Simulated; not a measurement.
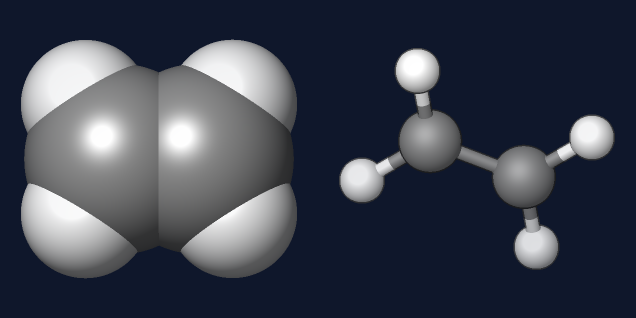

Both panels show the same species. Colours: carbon grey, hydrogen white.

What does the picture show?

It has 6 atoms: 2 carbon and 4 hydrogen (C2H4). This geometry has D2h symmetry. All atoms lie on one plane. Coordination: 2 C trigonal planar.

The parts below concern this one geometry. Atoms keep their numbers from picture to picture. Computed geometry: PBE0-D4/def2-TZVP optimisation.

### Electronic properties

Level of theory: RKS PBE0-D4/def2-TZVPP.

Predict the main results.

- HOMO energy (Kohn–Sham orbital): −7.91 eV
- LUMO energy (Kohn–Sham orbital): 0.13 eV
- HOMO–LUMO gap: 8.04 eV

### Thermal motion

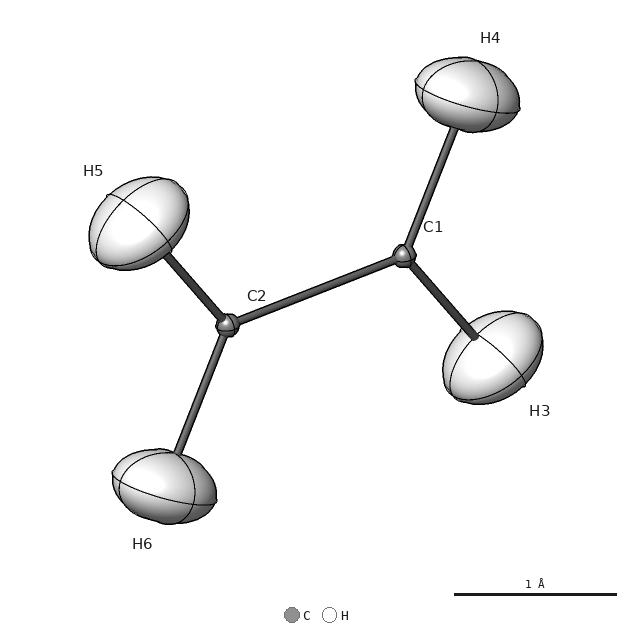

Displacement ellipsoids at the 50 % level, enlarged 2 times, from the internal vibrations of the free molecule (harmonic, no overall translation or rotation; no half-axis is drawn under 0.075 Å). Vibrations computed with RKS PBE0-D4/def2-TZVP. Temperature: 298 K.

Give the displacement parameters, one line for each set of equivalent atoms.

| atom | U_eq (Å²) | rms amplitudes (Å) |
| --- | --- | --- |
| C1, C2 | 0.00038 | 0.017, 0.019, 0.022 |
| H3, H4, H5, H6 | 0.0094 | 0.071, 0.102, 0.112 |

### Charges

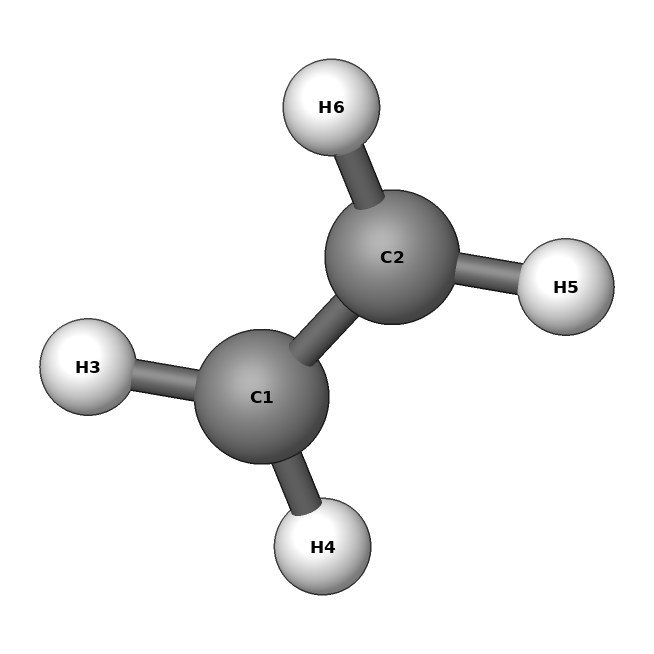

The questions are on Mulliken charges. Method: RKS PBE0-D4/def2-TZVP.

Give the Mulliken charges atom by atom.

| atom | value (e) |
| --- | --- |
| C1 | −0.25 |
| C2 | −0.25 |
| H3 | 0.13 |
| H4 | 0.13 |
| H5 | 0.13 |
| H6 | 0.13 |

Mulliken values depend strongly on the basis set and can even reverse the polarity of a bond.

Wall time of the runs with 6 atoms in the input: PBE0-D4/def2-TZVPP, 0.45 s; PBE0-D4/def2-TZVP relaxation, 2 s; PBE0-D4/def2-TZVP vibrational analysis, 5.5 s. They ran on 4 threads of Arm Neoverse V1. Launch command: `dft run in.yaml --threads 4 --pin off --events-out ev --progress --plain --max-ram 9574MiB`. This isn't a like-for-like benchmark. The hosts were shared, and the program was a development build.
